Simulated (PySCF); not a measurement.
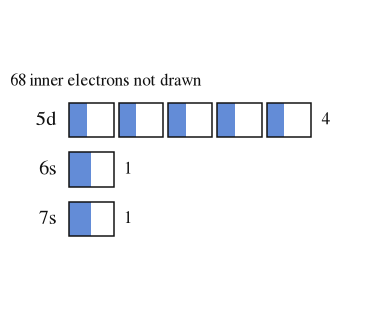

**Figure 1.** The outer shells of the nominal configuration: a box for each of the 2l + 1 orbitals, shaded by the share of the shell that is filled, with the electron count at the right.

Re⁺: atomic calculation

- system: Re⁺, configuration 1s2 2s2 2p6 3s2 3p6 3d10 4s2 4p6 4d10 4f14 5s2 5p6 5d4 6s1 7s1, multiplicity 7.
- method: unrestricted r2SCAN, ANO-RCC-VTZP, spin-free X2C-1e, Gaussian nucleus (PySCF)

Summary:

| quantity | value |
| --- | --- |
| outcome | converged |
| total energy | −16692.3463 hartree |
| ⟨S²⟩ | 12.003 |
| ⟨L²⟩ | 6.01 |
| SCF iterations | 7 |
| hardware | 1 CPU thread, shared host |
| CPU time | 13 s (integrals apart) |

Remarks:

The driver held the occupations shell by shell, and empty d and p levels lie below the filled 7s. The script shown fixes the counts by irreducible representation only, so by itself it can fall to another configuration. Radii and densities are those of the two-component orbitals, without the picture-change correction, so the innermost s shells come out slightly too small (about 1 % for 1s near Z = 40, more for heavier atoms). This is not the ground configuration of the species.

Input:
```python
from pyscf import gto, scf, dft, mp, cc
import basis_set_exchange as bse
mol = gto.M(atom="Re 0 0 0", charge=1, spin=6, symmetry="D2h",
            basis=gto.basis.parse(bse.get_basis("ANO-RCC-VTZP", elements=["Re"], fmt="nwchem")),
            nucmod="G")
mf = dft.UKS(mol, xc="R2SCAN").sfx2c1e()
mf.irrep_nelec = {'Ag': (12, 9), 'B1g': (3, 2), 'B2g': (3, 2), 'B3g': (3, 2), 'Au': (1, 1), 'B1u': (6, 6), 'B2u': (6, 6), 'B3u': (6, 6)}
mf.kernel()
```

The script is an equivalent of what the driver set up; the driver started from orbitals of its own, so the log can be shorter than this script's would be, and it computed the properties (radii, ⟨L²⟩, response) afterwards. It held the occupations shell by shell, which the script's counts by irreducible representation don't always enforce.

Log (extracts):
```
damping factor = 0
level_shift factor = 0
DIIS = <class 'pyscf.scf.diis.CDIIS'>
diis_start_cycle = 1
diis_space = 10
diis_damp = 0
SCF conv_tol = 1e-09
SCF conv_tol_grad = None
number electrons alpha = 40  beta = 34
XC functionals = R2SCAN
    J. W. Furness, A. D. Kaplan, J. Ning, J. P. Perdew, and J. Sun.,  J. Phys. Chem. Lett. 11, 8208-8215 (2020)
    J. W. Furness, A. D. Kaplan, J. Ning, J. P. Perdew, and J. Sun.,  J. Phys. Chem. Lett. 11, 9248-9248 (2020)
    J. W. Furness, A. D. Kaplan, J. Ning, J. P. Perdew, and J. Sun.,  J. Phys. Chem. Lett. 11, 8208-8215 (2020)
    J. W. Furness, A. D. Kaplan, J. Ning, J. P. Perdew, and J. Sun.,  J. Phys. Chem. Lett. 11, 9248-9248 (2020)
cycle= 1 E= -16692.3402990645  delta_E= -0.019  |g|= 0.32  |ddm|= 0.143
cycle= 2 E= -16692.3329202344  delta_E= 0.00738  |g|= 0.47  |ddm|= 0.0835
cycle= 3 E= -16692.3462844658  delta_E= -0.0134  |g|= 0.00634  |ddm|= 0.0531
cycle= 4 E= -16692.3462899744  delta_E= -5.51e-06  |g|= 0.000839  |ddm|= 0.00235
cycle= 5 E= -16692.3462900989  delta_E= -1.24e-07  |g|= 0.000146  |ddm|= 0.000422
cycle= 6 E= -16692.346290103  delta_E= -4.17e-09  |g|= 7.83e-06  |ddm|= 0.000114
cycle= 7 E= -16692.3462901031  delta_E= -9.09e-11  |g|= 1.02e-06  |ddm|= 3.07e-05
converged SCF energy = -16692.3462901031  <S^2> = 12.003309  2S+1 = 7.0009455
```

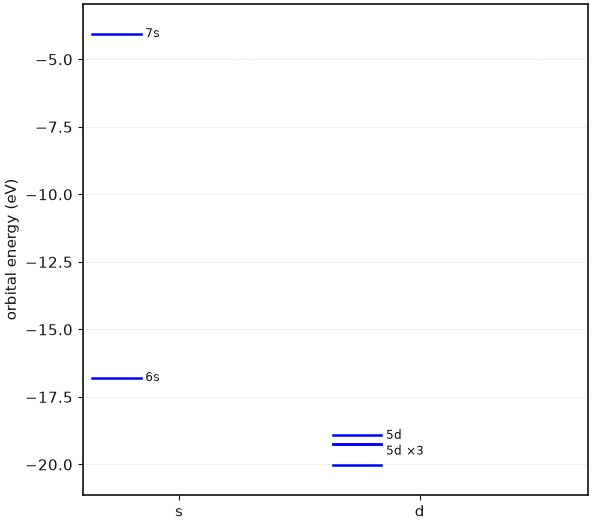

**Figure 2.** Orbital energies of the mean field, from the top down to −20.0 eV, by angular momentum, α spin at the left of each column and β at the right; ×n counts the orbitals under one label. Empty levels that the record names by l alone aren't drawn. The highest filled orbital is 7s α at −4.07 eV, the lowest empty one d α at −18.6 eV.

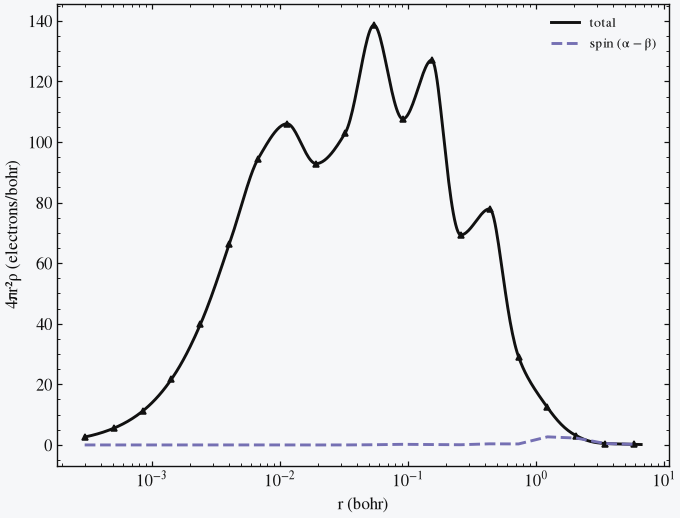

**Figure 3.** Spherically averaged radial density 4πr²ρ of the mean field and its spin part; markers are the stored points, which are sparse, and the line is a monotone interpolation between them. The largest stored value is 139 electrons/bohr at r = 0.054 bohr. Root-mean-square radii of the shells: 4f 0.648, 5s 1.10, 5p 1.27, 5d 1.89, 6s 2.84, 7s 5.31 bohr.
